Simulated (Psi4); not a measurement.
## Excited-state calculation of GaHCl₂O

The run: excited-state calculation of GaHCl₂O. Method and program: TDDFT (B3LYP)/cc-pVTZ, RKS (Psi4 1.11).

The geometry comes from this level: PBE0-D4/def2-TZVP.

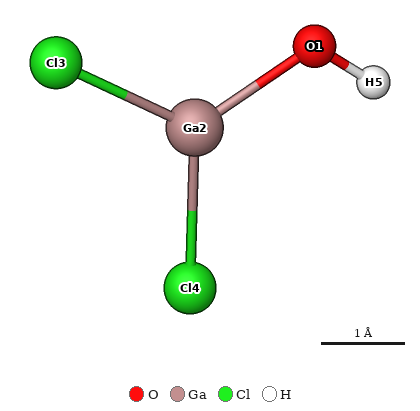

**Figure 1.** The structure (ball-and-stick view, seen at an oblique angle; atoms are numbered from 1 in the order of the input). Sticks mark near contacts.

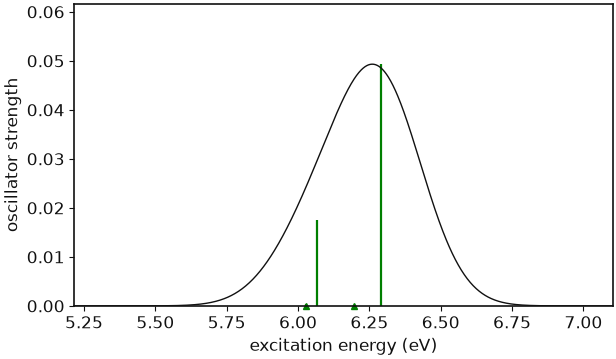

**Figure 2.** Computed excitations as sticks (degenerate states added up, dark ones marked on the axis), with a Gaussian envelope of 0.35 eV full width at half maximum, scaled to the tallest. Of the 4 states the lowest lies at 6.03 eV (f = 0.000); the strongest line is at 6.29 eV, or 197 nm (f = 0.049).

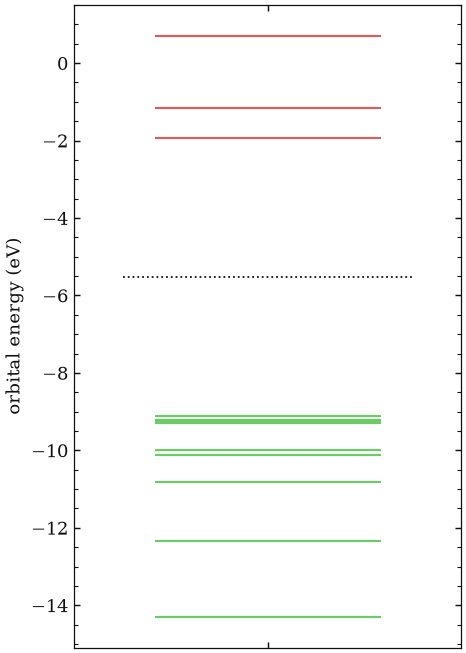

**Figure 3.** Orbital energies near the frontier; the dotted line parts filled from empty levels, and levels within 0.02 eV of each other stand side by side. Highest filled −9.10 eV, lowest empty −1.93 eV, 7.17 eV apart.

The input that produced these results follows, with the program's output.

Input file (run.py)
```python
import psi4

psi4.set_memory('1600 MB')
psi4.set_num_threads(1)
psi4.set_output_file('output.dat', False)

molecule = psi4.geometry("""
0 1
O      0.254500     1.354600     0.245900
Ga     0.118500    -0.394500     0.056800
Cl     1.500000    -1.634900     1.057700
Cl    -1.407900    -1.236300    -1.155800
H     -0.415200     1.837400    -0.246000
symmetry c1
""")

psi4.set_options({
    'basis': 'cc-pVTZ',
    'reference': 'rks',
    'puream': True,
    'scf_type': 'df',
    'dft_radial_points': 75,
    'dft_spherical_points': 302,
    'save_jk': True,
    'df_basis_scf': 'def2-universal-jkfit',
})

from psi4.driver.procrouting.response.scf_response import tdscf_excitations
result, w = psi4.energy("B3LYP", return_wfn=True)
states = tdscf_excitations(w, states=4, tda=False)
for k, s in enumerate(states, 1):
    print(f"root {k}: {s['EXCITATION ENERGY'] * 27.211386:.4f} eV  f = {s['OSCILLATOR STRENGTH (LEN)']:.4f}  {s['SYMMETRY']}")
print('E =', round(result, 9))
for k, v in sorted(psi4.core.scalar_variables().items()):
    print(f'{k:45s} {v:18.10f}')
```

Run as:
```bash
python run.py
```

Output
```
Psi4 1.11 release

   => Loading Basis Set <=

    Name: CC-PVTZ
    Role: ORBITAL
    Keyword: BASIS

         ---------------------------------------------------------
                                   SCF
                              RKS Reference
                        1 Threads,   1525 MiB Core
         ---------------------------------------------------------

  ==> Geometry <==

    Molecular point group: c1
    Full point group: C1

    Geometry (in Angstrom), charge = 0, multiplicity = 1:

       Center              X                  Y                   Z               Mass
    ------------   -----------------  -----------------  -----------------  -----------------
         O            0.158003221855     2.022322320102     0.219147839950    15.994914619570
         GA           0.022003221855     0.273222320102     0.030047839950    68.925573500000
         CL           1.403503221855    -0.967177679898     1.030947839950    34.968852682000
         CL          -1.504396778145    -0.568577679898    -1.182552160050    34.968852682000
         H           -0.511696778145     2.505122320102    -0.272752160050     1.007825032230

  Running in c1 symmetry.

  Rotational constants: A =      0.14099  B =      0.07112  C =      0.04727 [cm^-1]
  Rotational constants: A =   4226.81891  B =   2132.12026  C =   1417.23109 [MHz]
  Nuclear repulsion =  438.684256215280755

  Charge       = 0
  Multiplicity = 1
  Electrons    = 74
  Nalpha       = 37
  Nbeta        = 37

  ==> Algorithm <==

  SCF Algorithm Type is DF.
  DIIS enabled.
  MOM disabled.
  Fractional occupation disabled.
  Guess Type is SAD.
  Energy threshold   = 1.00e-06
  Density threshold  = 1.00e-06
  Integral threshold = 1.00e-12

  ==> Primary Basis <==

  Basis Set: CC-PVTZ
    Blend: CC-PVTZ
    Number of shells: 55
    Number of basis functions: 155
    Number of Cartesian functions: 177
    Spherical Harmonics?: true
    Max angular momentum: 3

  ==> DFT Potential <==

   => LibXC <=

    Version 7.1.2

   => Composite Functional: B3LYP <=

    B3LYP Hyb-GGA Exchange-Correlation Functional

    Deriv               =              1
    GGA                 =           TRUE
    Meta                =          FALSE

    Exchange Hybrid     =           TRUE
    MP2 Hybrid          =          FALSE

   => Exchange Functionals <=

    0.0800   Slater exchange
    0.7200         Becke 88

   => Exact (HF) Exchange <=

    0.2000               HF

   => Correlation Functionals <=

    0.1900   Vosko, Wilk & Nusair (VWN5_RPA)
    0.8100   Lee, Yang & Parr

   => LibXC Density Thresholds  <==

    XC_HYB_GGA_XC_B3LYP:  1.00E-15

   => Molecular Quadrature <=

    Radial Scheme          =       TREUTLER
    Pruning Scheme         =           NONE
    Nuclear Scheme         =       TREUTLER

    Blocking Scheme        =         OCTREE
    BS radius alpha        =              1
    Pruning alpha          =              1
    Radial Points          =             75
    Spherical Points       =            302
    Total Points           =         107874
    Total Blocks           =            883
    Max Points             =            256
    Max Functions          =            155
    Weights Tolerance      =       1.00E-15

   => Loading Basis Set <=

    Name: DEF2-UNIVERSAL-JKFIT
    Role: JKFIT
    Keyword: DF_BASIS_SCF

  ==> Integral Setup <==

  DFHelper Memory: AOs need 0.119 GiB; user supplied 0.743 GiB.
  SCF_SUBTYPE=INCORE selected. In-core MEM_DF algorithm will be used.
  Using in-core AOs.

  ==> MemDFJK: Density-Fitted J/K Matrices <==

    J tasked:                   Yes
    K tasked:                   Yes
    wK tasked:                   No
    Memory [MiB]:               760
    Algorithm:                 Core
    Schwarz Cutoff:           1E-12
    Mask sparsity (%):       0.3247
    Fitting Condition:        1E-10

   => Auxiliary Basis Set <=

  Basis Set: DEF2-UNIVERSAL-JKFIT
    Blend: DEF2-UNIVERSAL-JKFIT
    Number of shells: 167
    Number of basis functions: 617
    Number of Cartesian functions: 794
    Spherical Harmonics?: true
    Max angular momentum: 5

  Cached 100.0% of DFT collocation blocks in 0.375 [GiB].

  Minimum eigenvalue in the overlap matrix is 1.8643175920E-03.
  Reciprocal condition number of the overlap matrix is 3.7181708654E-04.
    Using symmetric orthogonalization.

  ==> Pre-Iterations <==

  SCF Guess: Superposition of Atomic Densities via on-the-fly atomic UHF (no occupation information).

   -------------------------
    Irrep   Nso     Nmo
   -------------------------
     A        155     155
   -------------------------
    Total     155     155
   -------------------------

  ==> Iterations <==

                           Total Energy        Delta E     RMS |[F,P]|

   @DF-RKS iter SAD: -2917.96354238899494   -2.91796e+03   0.00000e+00
   @DF-RKS iter   1: -2919.89336197499415   -1.92982e+00   1.41422e-02 ADIIS/DIIS
   @DF-RKS iter   2: -2882.16898637468921    3.77244e+01   6.81004e-02 ADIIS/DIIS
   @DF-RKS iter   3: -2920.68566387591318   -3.85167e+01   1.06498e-02 ADIIS/DIIS
   @DF-RKS iter   4: -2921.30569900930868   -6.20035e-01   3.55360e-03 ADIIS/DIIS
   @DF-RKS iter   5: -2921.39627110016227   -9.05721e-02   1.27999e-03 ADIIS/DIIS
   @DF-RKS iter   6: -2921.40986057316377   -1.35895e-02   1.36552e-04 ADIIS/DIIS
   @DF-RKS iter   7: -2921.40999972580039   -1.39153e-04   5.31984e-05 DIIS
   @DF-RKS iter   8: -2921.41003349651055   -3.37707e-05   8.62510e-06 DIIS
   @DF-RKS iter   9: -2921.41003437699783   -8.80487e-07   2.03693e-06 DIIS
   @DF-RKS iter  10: -2921.41003442484998   -4.78522e-08   4.38179e-07 DIIS
  Energy and wave function converged.

  ==> Post-Iterations <==

   Electrons on quadrature grid:
      Ntotal   =   73.9999986834 ; deviation = -1.317e-06

    Orbital Energies [Eh]
    ---------------------

    Doubly Occupied:

       1A   -372.625632     2A   -101.566243     3A   -101.566032
       4A    -45.986271     5A    -40.740609     6A    -40.736919
       7A    -40.735655     8A    -19.151722     9A     -9.472465
      10A     -9.472216    11A     -7.232878    12A     -7.232780
      13A     -7.228187    14A     -7.227914    15A     -7.227493
      16A     -7.227120    17A     -5.563888    18A     -3.851954
      19A     -3.844520    20A     -3.841445    21A     -1.017397
      22A     -0.913436    23A     -0.909490    24A     -0.902667
      25A     -0.900497    26A     -0.887836    27A     -0.825027
      28A     -0.812273    29A     -0.525287    30A     -0.453888
      31A     -0.397579    32A     -0.371739    33A     -0.367418
      34A     -0.341269    35A     -0.340371    36A     -0.338688
      37A     -0.334533

    Virtual:

      38A     -0.070870    39A     -0.042897    40A      0.026030
      41A      0.061491    42A      0.066400    43A      0.106421
      44A      0.148445    45A      0.161522    46A      0.175444
      47A      0.194656    48A      0.205856    49A      0.211677
      50A      0.240375    51A      0.289666    52A      0.340629
      53A      0.348444    54A      0.357972    55A      0.377701
      56A      0.393600    57A      0.396808    58A      0.436451
      59A      0.453302    60A      0.456981    61A      0.493127
      62A      0.504511    63A      0.545091    64A      0.560991
      65A      0.579499    66A      0.579668    67A      0.596561
      68A      0.649573    69A      0.670977    70A      0.684267
      71A      0.761307    72A      0.800845    73A      0.832633
      74A      0.853109    75A      0.889750    76A      0.913344
      77A      0.938635    78A      0.939119    79A      0.956805
      80A      0.982023    81A      1.004663    82A      1.052898
      83A      1.088186    84A      1.112092    85A      1.177543
      86A      1.212482    87A      1.265535    88A      1.285510
      89A      1.382585    90A      1.764548    91A      1.824849
      92A      1.896258    93A      1.900058    94A      1.909026
      95A      1.910213    96A      1.914826    97A      1.942888
      98A      1.957608    99A      1.974091   100A      1.979158
     101A      1.982629   102A      2.011359   103A      2.027443
     104A      2.058288   105A      2.065401   106A      2.070039
     107A      2.070389   108A      2.075116   109A      2.077363
     110A      2.087757   111A      2.088933   112A      2.148008
     113A      2.183106   114A      2.187045   115A      2.199179
     116A      2.225198   117A      2.252548   118A      2.256061
     119A      2.257790   120A      2.325175   121A      2.366867
     122A      2.449533   123A      2.451604   124A      2.500841
     125A      2.542692   126A      2.647206   127A      2.826559
     128A      3.073941   129A      3.145643   130A      3.228341
     131A      3.293633   132A      3.440974   133A      3.715162
     134A      3.739953   135A      3.775519   136A      3.962359
     137A      4.112938   138A      4.306596   139A      4.477628
     140A      4.805888   141A      4.897475   142A      5.044480
     143A      5.155435   144A      5.169921   145A      5.407765
     146A      5.426243   147A      6.377068   148A      6.463065
     149A      6.483373   150A      6.520024   151A      6.625164
     152A      6.686873   153A      6.956651   154A      7.184937
     155A     11.110085

    Final Occupation by Irrep:
              A
    DOCC [    37 ]
    NA   [    37 ]
    NB   [    37 ]

  @DF-RKS Final Energy: -2921.41003442484998

   => Energetics <=

    Nuclear Repulsion Energy =            438.6842562152807545
    One-Electron Energy =               -4933.7867585272242650
    Two-Electron Energy =                1686.9469323564833303
    DFT Exchange-Correlation Energy =    -113.2544644693892053
    Empirical Dispersion Energy =           0.0000000000000000
    VV10 Nonlocal Energy =                  0.0000000000000000
    Total Energy =                      -2921.4100344248495276

Computation Completed

Properties will be evaluated at   0.000000,   0.000000,   0.000000 [a0]

Properties computed using the SCF density matrix

 Multipole Moments:

 ------------------------------------------------------------------------------------
     Multipole            Electronic (a.u.)      Nuclear  (a.u.)        Total (a.u.)
 ------------------------------------------------------------------------------------

 L = 1.  Multiply by 2.5417464519 to convert [e a0] to [Debye]
 Dipole X            :          0.1956855           -0.5305625           -0.3348770
 Dipole Y            :         -1.5816465            1.9761843            0.3945378
 Dipole Z            :          0.0737112           -0.3124848           -0.2387736
 Magnitude           :                                                    0.5699259

 ------------------------------------------------------------------------------------

	total time  =         13 seconds =       0.22 minutes

******************************************************************************************
**********                               WARNING                                **********
**********       The names of excited state variables changed between 1.5       **********
**********     and 1.6. For a quick solution, remove the symmetry specifier     **********
**********   from the variable name. For full details, see 'Notes on Psivars'   **********
**********                        in the documentation.                         **********
******************************************************************************************

         ---------------------------------------------------------
                         TDSCF excitation energies
         ---------------------------------------------------------

  ==> Options <==

     Residual threshold  : 1.0000e-04
     Initial guess       : denominators
     Reference           : RHF
     Solver type         : RPA (Hamiltonian)

  ==> Requested Excitations <==

      4 singlet states with A symmetry

  ==> Seeking the lowest 4 singlet states with A symmetry

                        Generalized Hamiltonian Solver

  ==> Options <==

    Max number of iterations        = 60
    Eigenvector tolerance           = 1.0000e-04
    Max number of expansion vectors = 800

  => Iterations <=
                              Max[D[value]]     Max[|R|]   # vectors
  HamiltonianSolver iter   1:   2.33727e-01  1.04341e-01     16
  HamiltonianSolver iter   2:   2.35062e-03  4.05590e-02     24
  HamiltonianSolver iter   3:   1.75540e-04  1.15669e-02     32
  HamiltonianSolver iter   4:   1.39714e-05  3.46385e-03     40
  HamiltonianSolver iter   5:   1.10444e-06  1.39017e-03     48
  HamiltonianSolver iter   6:   1.38532e-07  4.19827e-04     56
  HamiltonianSolver iter   7:   1.30283e-08  1.35153e-04     64
  HamiltonianSolver iter   8:   1.06743e-09  6.79801e-05     66      Converged

******************************************************************************************
**********                               WARNING                                **********
**********  Length-gauge rotatory strengths are **NOT** gauge-origin invariant  **********
******************************************************************************************

                                    Excitation Energy         Total Energy        Oscillator Strength             Rotatory Strength
     #   Sym: GS->ES (Trans)        au              eV              au          au (length)    au (velocity)    au (length)    au (velocity)
    ---- -------------------- --------------- --------------- --------------- --------------- --------------- --------------- ---------------
     1        A->A (1 A)       0.22155         6.02859        -2921.18849      0.0003          0.0009          0.0002          0.0002
     2        A->A (1 A)       0.22299         6.06779        -2921.18705      0.0175          0.0177         -0.0003         -0.0003
     3        A->A (1 A)       0.22771         6.19643        -2921.18232      0.0000          0.0000          0.0000          0.0000
     4        A->A (1 A)       0.23119         6.29087        -2921.17885      0.0493          0.0555         -0.0000         -0.0000

Contributing excitations and de-excitations
Only contributions with abs(coeff) > 1.00e-01 will be printed:

Excited State    1 (1 A):   0.22155 au   205.66 nm f = 0.0003
  Sums of squares: Xssq =  1.000511e+00; Yssq =  5.112553e-04; Xssq - Yssq =  1.000000e+00
     36a  ->  38a    -0.993641 (98.732%)

Excited State    2 (1 A):   0.22299 au   204.33 nm f = 0.0175
  Sums of squares: Xssq =  1.000717e+00; Yssq =  7.168667e-04; Xssq - Yssq =  1.000000e+00
     37a  ->  38a     0.991597 (98.327%)

Excited State    3 (1 A):   0.22771 au   200.09 nm f = 0.0000
  Sums of squares: Xssq =  1.000441e+00; Yssq =  4.409372e-04; Xssq - Yssq =  1.000000e+00
     34a  ->  38a     0.994946 (98.992%)

Excited State    4 (1 A):   0.23119 au   197.09 nm f = 0.0493
  Sums of squares: Xssq =  1.000920e+00; Yssq =  9.204396e-04; Xssq - Yssq =  1.000000e+00
     32a  ->  38a     0.101484 ( 1.030%)
     35a  ->  38a     0.955017 (91.206%)
     36a  ->  39a    -0.257154 ( 6.613%)

******************************************************************************************
**********                               WARNING                                **********
**********       The names of excited state variables changed between 1.5       **********
**********     and 1.6. For a quick solution, remove the symmetry specifier     **********
**********   from the variable name. For full details, see 'Notes on Psivars'   **********
**********                        in the documentation.                         **********
******************************************************************************************
```

Standard output
```
root 1: 6.0286 eV  f = 0.0003  A
root 2: 6.0678 eV  f = 0.0175  A
root 3: 6.1964 eV  f = 0.0000  A
root 4: 6.2909 eV  f = 0.0493  A
E = -2921.410034425
CURRENT ENERGY                                  -2921.4100344248
CURRENT REFERENCE ENERGY                        -2921.4100344248
DD SOLVATION ENERGY                                 0.0000000000
DFT FUNCTIONAL TOTAL ENERGY                     -2921.4100344248
DFT TOTAL ENERGY                                -2921.4100344248
DFT VV10 ENERGY                                     0.0000000000
DFT XC ENERGY                                    -113.2544644694
GRID ELECTRONS ALPHA                               36.9999993417
GRID ELECTRONS BETA                                36.9999993417
GRID ELECTRONS TOTAL                               73.9999986834
NUCLEAR REPULSION ENERGY                          438.6842562153
ONE-ELECTRON ENERGY                             -4933.7867585272
PCM POLARIZATION ENERGY                             0.0000000000
PE ENERGY                                           0.0000000000
SCF ITERATION ENERGY                            -2921.4100344248
SCF ITERATIONS                                     10.0000000000
SCF TOTAL ENERGY                                -2921.4100344248
TWO-ELECTRON ENERGY                              1686.9469323565
XC GRID RADIAL POINTS                              75.0000000000
XC GRID SPHERICAL POINTS                          302.0000000000
XC GRID TOTAL POINTS                           107874.0000000000
```

Key numbers

```csv
quantity,value
outcome,converged
total energy,−2921.410034 hartree
basis functions,155
HOMO,−9.10 eV
LUMO,−1.93 eV
dipole moment,1.45 D
lowest excitation,6.03 eV
hardware,"1 thread of Intel Xeon @ 2.50GHz (Skylake/Cascade Lake), 16 GiB of memory available, shared host"
wall time,54 s
peak memory,1.1 GiB
```
